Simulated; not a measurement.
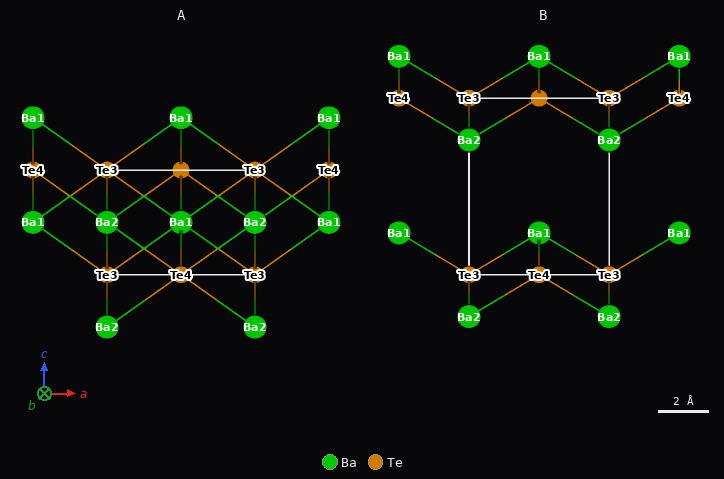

Two geometries of crystalline BaTe (built on the PbO type), drawn at one scale. One is the start of a relaxation, the other its converged end. The picture is a ball-and-stick view of the cell of the calculation, seen along the b axis.

All numbers below come from DFT PBE, scalar-relativistic, plane waves, PAW. (plane-wave cutoff 420 eV; k-point mesh 6 × 6 × 6; occupations gaussian; smearing width 0.05 eV; no spin polarisation; cell and atoms relaxed; force threshold 0.01 eV/Å; at most 60 steps)

Which of the two is the end point?

Structure A is the relaxed one. Over 21 accepted moves (22 points after the start) the energy falls by 512 meV per atom. Largest force component: 0.55 eV/Å at the start, under 0.0001 eV/Å at the end. The pressure goes from 1.12 to 0.00 GPa. The SCF was repeated once at an unchanged geometry on a basis and grid sized afresh for the cell, which shifted the energy by 0.1 meV per atom at most. The largest moves relative to the cell, 1.12 Å, are those of Ba1 and Ba2. Ba1 goes along +c. Te stays in place. The volume changes by −33.9 %, with a = b 5.683 → 6.000 Å (+5.6 %), c 7.161 → 4.246 Å (−40.7 %). Among the contacts that change: Ba1–Te3 6.159 → 3.676 Å, Ba1–Te3 (another image) 3.309 → 3.675 Å. New bonds form, among them: Ba1–Te3 (6.16 → 3.68 Å), Ba1–Te4 (6.16 → 3.68 Å), Ba2–Te3 (6.16 → 3.68 Å), Ba2–Te4 (6.16 → 3.68 Å). Bond angles that change, for instance: Te3–Ba1–Te3 118.3° → 109.4°, Ba1–Te3–Ba1 118.3° → 109.4°, Ba1–Te3–Ba2 105.2° → 109.5°. The space group (tolerance 0.01 Å) goes from P4/nmm (No. 129) to Pm-3m (No. 221). The run took 3.1 min on 2 threads of Arm Neoverse V2 (shared host), peak memory 0.61 GiB.
